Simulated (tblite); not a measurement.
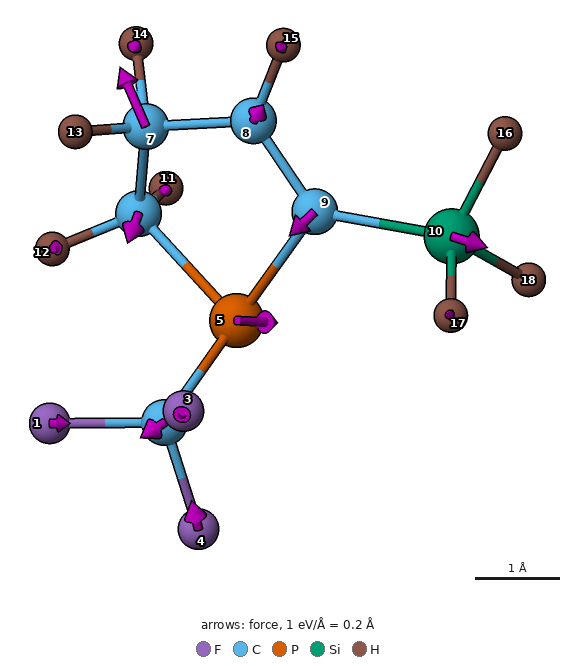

Starting geometry of C5H8F3PSi with the computed forces as purple arrows. The picture is a ball-and-stick view, seen at a tilt.

Theory: GFN2-xTB geometry optimisation, gas phase in tblite. 

What follows when this structure is relaxed?

It isn't relaxed: the largest force vector, on a C atom, is 4.06 eV/Å. The final displacements have little in common with the starting forces (cosine between the two patterns 0.25). After 151 geometry steps the energy has fallen by 28.9 kcal/mol. An F atom moves most after the best rigid fit: 1.38 Å. By element the largest moves are F 1.38 Å, H 0.57 Å, P 0.35 Å, C 0.29 Å, Si 0.23 Å. Near-neighbour distances that change, for instance: C–Si 1.816 → 1.887 Å, C–F 1.404 → 1.341 Å, C–P 1.843 → 1.901 Å, C–C 1.488 → 1.536 Å. Among the angles between lasting bonds that change: C–P–C 113.4° → 94.4°, C–P–C 112.8° → 96.4°, P–C–C 99.1° → 108.4°. Among other motions, torsion angles change about C–P by about 55°.

The GFN2-xTB geometry optimisation behind this (18 atoms in its input) needed 1.5 s of wall time on one thread of Arm Neoverse V1, with a peak memory of 0.18 GiB. The host was shared, so the time is rough.
